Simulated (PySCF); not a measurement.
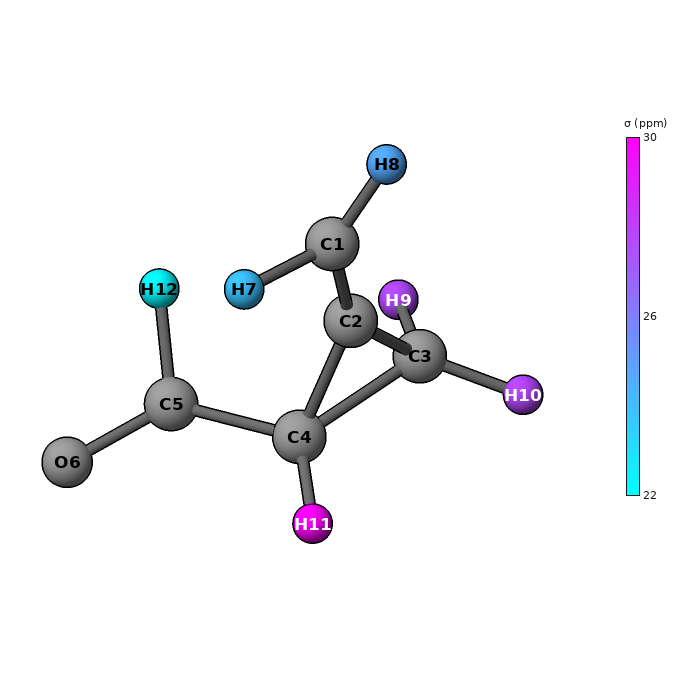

Atoms are coloured by their isotropic NMR shieldings (H only, the others grey). Geometry: a distorted geometry made from a computed GFN2-xTB structure, not a minimum. Properties computed with GIAO PBE0/pcSseg-1 NMR shielding, non-relativistic, gas phase (PySCF 2.14.0).

> Which H atom is the most shielded (lowest chemical shift)?

H11 (29.97 ppm).

> Which H atom is the least shielded (highest chemical shift)?

H12 (22.14 ppm).

> How wide is the range of H shifts?

7.83 ppm.

List the isotropic NMR shieldings of the H atoms.

```csv
atom,σ (ppm)
H7,23.86
H8,24.65
H9,27.68
H10,27.75
H11,29.97
H12,22.14
```

The PBE0/pcSseg-1 NMR shielding run behind this (12 atoms in its input) took 8.1 s (wall time) on one thread (processor not recorded).
